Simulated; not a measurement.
# Y2ZrSe3: from the start to rest, part 2 of 2

Wanted: the geometry at rest of Y2ZrSe3 (a structure type of another compound, with these elements put in), relaxing cell and atoms, and its electronic structure there.

DFT, PBE, no spin polarisation, plane waves, PAW. Relaxing cell and atoms. Earlier steps stand in the parts before.

### 4 Total and projected density of states

States per cell by energy window, from dos.tsv and pdos.tsv (tetrahedra; eV from the Fermi level):

| from | to | total | Se p | Y d | Zr d |
| --- | --- | --- | --- | --- | --- |
| -7.0 | -6.0 | 6.11 | 3.92 | 0.79 | 0.39 |
| -6.0 | -5.0 | 9.52 | 7.01 | 1.01 | 0.72 |
| -5.0 | -4.0 | 17.08 | 12.55 | 2.62 | 1.47 |
| -4.0 | -3.0 | 3.28 | 2.68 | 0.38 | 0.16 |
| -3.0 | -2.0 | 0.00 | 0.00 | 0.00 | 0.00 |
| -2.0 | -1.0 | 2.12 | 0.20 | 1.01 | 0.82 |
| -1.0 | 0.0 | 5.67 | 0.51 | 2.27 | 2.52 |
| 0.0 | 1.0 | 9.55 | 0.58 | 3.84 | 4.12 |
| 1.0 | 2.0 | 15.12 | 1.00 | 7.03 | 5.07 |

The bands computed are complete only to about 2.3 eV above the Fermi level.

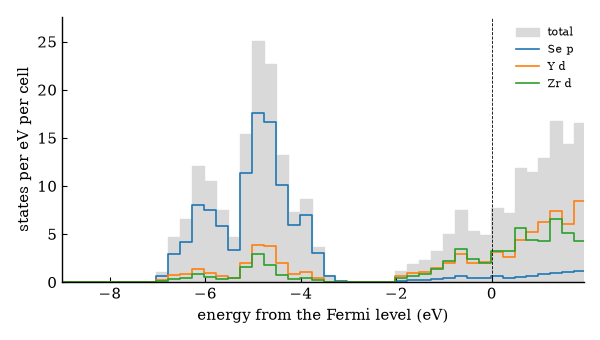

Total and projected density of states, in bins of 0.25 eV.

### 5 How the electrons are shared

Gathered by element (positive charge: electrons given up): Löwdin charges also hold the electrons that the projection spills.

```csv
element,atoms,Löwdin charge (e)
Y,4,+0.28 to +0.34
Zr,2,+0.32
Se,6,-0.24 to -0.23
```

The Löwdin projection spills 0.3 % of the electrons and depends on the orbitals chosen; where it disagrees with Bader's partition, neither is an observable.

### 6 Maps of the fields

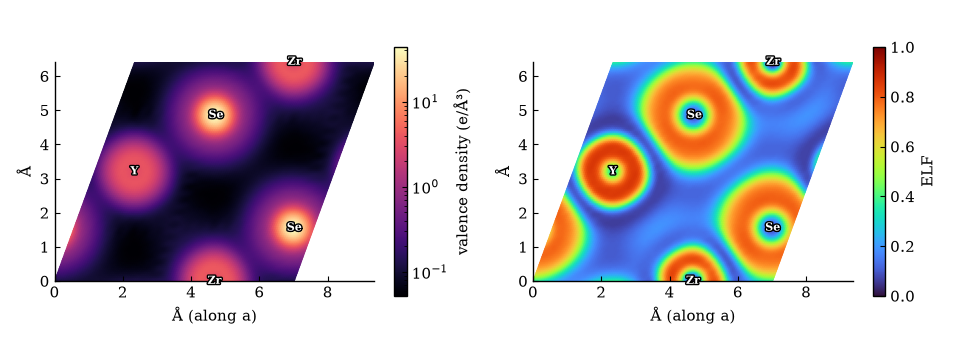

Valence density (left, log scale) and ELF (right) in the plane spanned by a and c at height 0.668 along b (axes of the input's cell); atoms within 0.2 Å are lettered. Near the nuclei they are pseudo-fields.

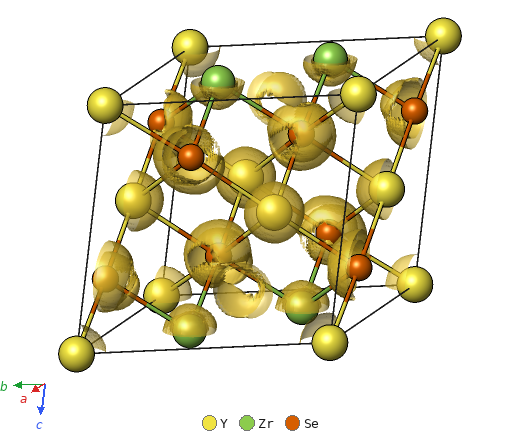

Surface of ELF = 0.78 in one cell.

Along short contacts, where the density is least:

```csv
contact,length (Å),minimum at (fraction),density (e/Å³),ELF
Zr4–Se11,2.791,0.47,0.268,0.18
Y2–Se9,2.835,0.47,0.245,0.17
```

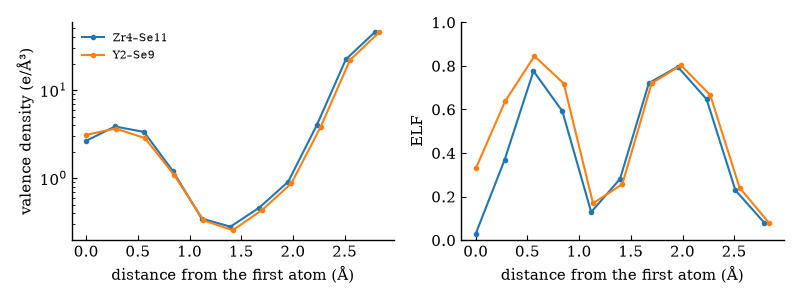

Smooth valence density and ELF along the contacts, at tenths of each length.

### 7 Summary of results

The summary covers parts 1 to 2.

| quantity | value |
| --- | --- |
| moves | 5 |
| energy gained | 164.1 meV/atom |
| largest move | 0.20 Å (Se) |
| space group (0.01 Å), before / after | C2/m / C2/m |
| cell | a = 7.020 Å, b = 7.015 Å, c = 6.833 Å, α = 80.10°, β = 69.91°, γ = 59.98° |
| volume | 22.80 Å³/atom (-13.9 %) |
| pressure at the end | -0.01 GPa |
| formation energy (elements from separate runs) | -1.52 eV/atom |
| character | metal |
| density of states, mean within 0.25 eV of the Fermi level | 6.3 per eV per cell |

In words: The volume shrank by 13.9 %, and the largest move of an atom is 0.20 Å apart from the change of the cell; the energy fell by 164.1 meV per atom. With 4 symmetry operations imposed, the end may be a saddle point towards distortions that break them. The cell is metallic; within 0.25 eV of the Fermi level the density of states averages 6.3 per eV per cell, mostly Zr d (42 %) and Y d (40 %). Against the elements' reference phases (Y hcp, Zr hcp, Se trigonal (grey) selenium; separate runs with the same functional) the formation energy is -1.52 eV per atom, so it is bound against them, though other compounds may compete.

Keep in mind: the k mesh is coarse for a cell without a gap.

Time and hardware: the run behind this (12 atoms in its input) took 6 min on 2 threads (processor not recorded). The command was `dft run input.yaml --threads 2 --pin off --max-ram 2560MiB --backend cpu --events-out ev --progress --plain --runs-dir out`. The program was a development build.
